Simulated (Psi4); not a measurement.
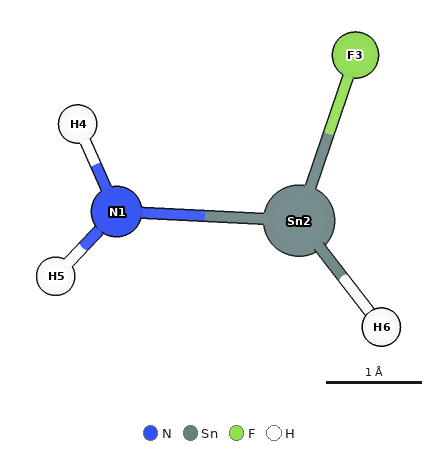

Figure 1. The structure as given in the input (ball-and-stick view, seen at a tilt; atoms are numbered from 1 in the order of the input). Sticks mark near contacts.

# Single-point calculation of SnNH3F

The run: single-point calculation of SnNH3F, multiplicity 2, SMILES [NH2][SnH][F]. Method and program: HF/def2-SVP, UHF, core potentials def2 (Psi4 1.11).

The geometry comes from this level: PBE0-D4/def2-TZVP.

**Input (job.inp)**
```
memory 1600 MB

molecule molecule1 {
  0 2
  N     -0.572300     0.218600    -0.844500
  Sn     0.196000    -0.531800     0.883000
  F      2.076100    -0.368700     0.452600
  H     -0.046400    -0.061900    -1.664800
  H     -1.552900     0.032100    -1.016500
  H     -0.058500     0.647800     2.143900
  symmetry c1
}

set {
  basis     def2-SVP
  reference uhf
  scf_type  df
  soscf     true
}

E, wfn = energy("scf", return_wfn=True)
```

Run on 1 thread of Intel Xeon (Sapphire Rapids), 16 GiB of memory available, shared host.

Run as:
```bash
psi4 -i job.inp -o job.out -n 1
```

**Log**
```
Psi4 1.11 release

   => Loading Basis Set <=

    Name: DEF2-SVP
    Role: ORBITAL
    Keyword: BASIS

    !!!  WARNING: ECP capability is in beta. Please check occupations closely.  !!!

         ---------------------------------------------------------
                                   SCF
                              UHF Reference
                        1 Threads,   1525 MiB Core
         ---------------------------------------------------------

  ==> Geometry <==

    Molecular point group: c1
    Full point group: C1

    Geometry (in Angstrom), charge = 0, multiplicity = 2:

       Center              X                  Y                   Z               Mass
    ------------   -----------------  -----------------  -----------------  -----------------
         N           -0.913861321453     0.648831634134    -1.499325779807    14.003074004430
         SN          -0.145561321453    -0.101568365866     0.228174220193   119.902201630000
         F            1.734538678547     0.061531634134    -0.202225779807    18.998403162730
         H           -0.387961321453     0.368331634134    -2.319625779807     1.007825032230
         H           -1.894461321453     0.462331634134    -1.671325779807     1.007825032230
         H           -0.400061321453     1.078031634134     1.489074220193     1.007825032230

  Running in c1 symmetry.

  Rotational constants: A =      0.33011  B =      0.19915  C =      0.12935 [cm^-1]
  Rotational constants: A =   9896.44974  B =   5970.39877  C =   3877.67950 [MHz]
  Nuclear repulsion =  134.387417580254777

  Charge       = 0
  Multiplicity = 2
  Electrons    = 41
  Nalpha       = 21
  Nbeta        = 20

  ==> Algorithm <==

  SCF Algorithm Type is DF.
  DIIS enabled.
  MOM disabled.
  Fractional occupation disabled.
  Guess Type is SAD.
  Energy threshold   = 1.00e-06
  Density threshold  = 1.00e-06
  Integral threshold = 1.00e-12

  ==> Primary Basis <==

  Basis Set: DEF2-SVP
    Blend: DEF2-SVP
    Number of shells: 31
    Number of basis functions: 69
    Number of Cartesian functions: 73
    Spherical Harmonics?: true
    Max angular momentum: 2

  Core potential: DEF2-SVP
    Number of shells: 4
    Number of ECP primitives: 18
    Number of ECP core electrons: 28
    Max angular momentum: 3

   => Loading Basis Set <=

    Name: (DEF2-SVP AUX)
    Role: JKFIT
    Keyword: DF_BASIS_SCF

  ==> Integral Setup <==

  DFHelper Memory: AOs need 0.018 GiB; user supplied 1.118 GiB.
  SCF_SUBTYPE=INCORE selected. In-core MEM_DF algorithm will be used.
  Using in-core AOs.

  ==> MemDFJK: Density-Fitted J/K Matrices <==

    J tasked:                   Yes
    K tasked:                   Yes
    wK tasked:                   No
    Memory [MiB]:              1144
    Algorithm:                 Core
    Schwarz Cutoff:           1E-12
    Mask sparsity (%):       0.5881
    Fitting Condition:        1E-10

   => Auxiliary Basis Set <=

  Basis Set: (DEF2-SVP AUX)
    Blend: DEF2-UNIVERSAL-JKFIT
    Number of shells: 114
    Number of basis functions: 426
    Number of Cartesian functions: 555
    Spherical Harmonics?: true
    Max angular momentum: 5

  Minimum eigenvalue in the overlap matrix is 2.5253341915E-02.
  Reciprocal condition number of the overlap matrix is 5.5307680141E-03.
    Using symmetric orthogonalization.

  ==> Pre-Iterations <==

  SCF Guess: Superposition of Atomic Densities via on-the-fly atomic UHF (no occupation information).

   -------------------------
    Irrep   Nso     Nmo
   -------------------------
     A         69      69
   -------------------------
    Total      69      69
   -------------------------

  ==> Iterations <==

                           Total Energy        Delta E     RMS |[F,P]|

   @DF-UHF iter SAD:  -366.47745510728777   -3.66477e+02   0.00000e+00
   @DF-UHF iter   1:  -368.68119849074418   -2.20374e+00   8.74035e-03 DIIS/ADIIS
   @DF-UHF iter   2:  -368.78597740063759   -1.04779e-01   5.86771e-03 DIIS/ADIIS
   @DF-UHF iter   3:  -368.84842823923776   -6.24508e-02   5.50790e-04 SOSCF, nmicro=5
   @DF-UHF iter   4:  -368.85079601445932   -2.36778e-03   7.07314e-05 SOSCF, nmicro=5
   @DF-UHF iter   5:  -368.85083079597200   -3.47815e-05   9.94955e-06 SOSCF, nmicro=5
   @DF-UHF iter   6:  -368.85083150918240   -7.13210e-07   1.66917e-06 SOSCF, nmicro=5
   @DF-UHF iter   7:  -368.85083152624622   -1.70638e-08   2.47466e-07 SOSCF, nmicro=conv
  Energy and wave function converged.

  ==> Post-Iterations <==

   @Spin Contamination Metric:   1.957366407E-02
   @S^2 Expected:                7.500000000E-01
   @S^2 Observed:                7.695736641E-01
   @S   Expected:                5.000000000E-01
   @S   Observed:                5.000000000E-01

    Orbital Energies [Eh]
    ---------------------

    Alpha Occupied:

       1A    -26.206286     2A    -15.560258     3A     -5.890930
       4A     -4.082380     5A     -4.079638     6A     -4.076158
       7A     -1.478037     8A     -1.352815     9A     -1.347219
      10A     -1.343722    11A     -1.342954    12A     -1.332920
      13A     -1.113718    14A     -0.685834    15A     -0.650384
      16A     -0.587172    17A     -0.580825    18A     -0.555514
      19A     -0.496333    20A     -0.458543    21A     -0.339886

    Alpha Virtual:

      22A      0.090605    23A      0.123520    24A      0.175156
      25A      0.215157    26A      0.256573    27A      0.303233
      28A      0.339193    29A      0.417202    30A      0.434859
      31A      0.508071    32A      0.524496    33A      0.532585
      34A      0.613013    35A      0.758391    36A      0.868965
      37A      0.894336    38A      0.923002    39A      1.046417
      40A      1.107445    41A      1.141699    42A      1.242109
      43A      1.541368    44A      1.574154    45A      1.597433
      46A      1.644122    47A      1.664523    48A      1.789980
      49A      1.843037    50A      1.980572    51A      2.027551
      52A      2.071493    53A      2.140335    54A      2.430272
      55A      2.437562    56A      2.849944    57A      2.911870
      58A      3.077552    59A      3.434981    60A      3.531433
      61A      3.533185    62A      3.546457    63A      3.560790
      64A      3.640398    65A      3.717616    66A     15.085219
      67A     15.645920    68A     15.844561    69A     52.425765

    Beta Occupied:

       1A    -26.204003     2A    -15.551630     3A     -5.886190
       4A     -4.078869     5A     -4.076713     6A     -4.072980
       7A     -1.472264     8A     -1.348815     9A     -1.341610
      10A     -1.340512    11A     -1.339381    12A     -1.328820
      13A     -1.089073    14A     -0.659918    15A     -0.643696
      16A     -0.578989    17A     -0.569891    18A     -0.543156
      19A     -0.458061    20A     -0.393026

    Beta Virtual:

      21A      0.002956    22A      0.112776    23A      0.146804
      24A      0.200281    25A      0.229003    26A      0.259266
      27A      0.308880    28A      0.370554    29A      0.437503
      30A      0.444852    31A      0.531158    32A      0.537587
      33A      0.576244    34A      0.641080    35A      0.769587
      36A      0.880036    37A      0.899420    38A      0.948490
      39A      1.074998    40A      1.112118    41A      1.147989
      42A      1.257257    43A      1.546880    44A      1.582843
      45A      1.599560    46A      1.650613    47A      1.675815
      48A      1.810231    49A      1.859357    50A      1.980817
      51A      2.034584    52A      2.076527    53A      2.156123
      54A      2.432733    55A      2.455260    56A      2.868936
      57A      2.929818    58A      3.083177    59A      3.443174
      60A      3.533586    61A      3.535823    62A      3.550663
      63A      3.563150    64A      3.644317    65A      3.721451
      66A     15.097433    67A     15.648479    68A     15.846954
      69A     52.427663

    Final Occupation by Irrep:
              A
    DOCC [    20 ]
    SOCC [     1 ]
    NA   [    21 ]
    NB   [    20 ]

  @DF-UHF Final Energy:  -368.85083152624622

   => Energetics <=

    Nuclear Repulsion Energy =            134.3874175802547768
    One-Electron Energy =                -859.9373740148978413
    Two-Electron Energy =                 356.6991249083968114
    Total Energy =                       -368.8508315262462247

  UHF NO Occupations:
  HONO-2 :   19  A 1.9963674
  HONO-1 :   20  A 1.9943589
  HONO-0 :   21  A 1.0000000
  LUNO+0 :   22  A 0.0056411
  LUNO+1 :   23  A 0.0036326
  LUNO+2 :   24  A 0.0001908
  LUNO+3 :   25  A 0.0001259

Computation Completed

Properties will be evaluated at   0.000000,   0.000000,   0.000000 [a0]

Properties computed using the SCF density matrix

 Multipole Moments:

 ------------------------------------------------------------------------------------
     Multipole            Electronic (a.u.)      Nuclear  (a.u.)        Total (a.u.)
 ------------------------------------------------------------------------------------

 L = 1.  Multiply by 2.5417464519 to convert [e a0] to [Debye]
 Dipole X            :         -7.6331364            6.2908715           -1.3422649
 Dipole Y            :         -9.7453911            9.0136100           -0.7317811
 Dipole Z            :         18.5512467          -18.5143214            0.0369252
 Magnitude           :                                                    1.5292293

 ------------------------------------------------------------------------------------

	total time  =          2 seconds =       0.03 minutes

    Psi4 run time: 0:00:01.44
```

**Results in brief**

- outcome: converged
- total energy: −368.850832 hartree
- basis functions: 69
- ⟨S²⟩: 0.770
- dipole moment: 3.89 D
- wall time: 2.3 s
- peak memory: 0.21 GiB
